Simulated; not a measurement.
# Layer-resolved density of states of 1T-FeI₂ monolayer

The density of states of 1T-FeI₂ monolayer, projected onto the atoms of each layer (PBE-D3(BJ), 18 × 18 k-points in the plane). Symbols along the top name the layers, the dashed line is the Fermi level. The brightest or darkest 1 % of values share one colour.

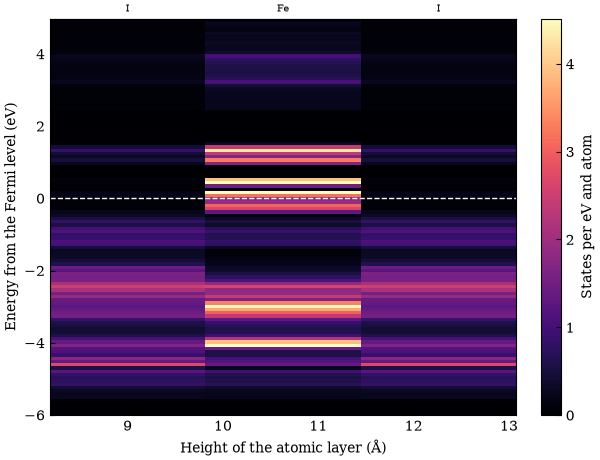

Within 1 eV of the Fermi level the Fe layer at 10.6 Å has the most states, 1.62 per eV and atom, and the I layers at 9.0 and 12.3 Å the fewest, 0.26. Spin–orbit coupling is left out. Whether such a sheet can be made isn't tested here.

Values given without a source come from calculations.

Measured cost: 1.8 min on 4 threads of Arm Neoverse N1, shared host (SCF, bands and DOS, PBE-D3(BJ), spin-polarised, FeI2, 3 atoms, k-mesh 18×18×1, cutoff 420 eV).
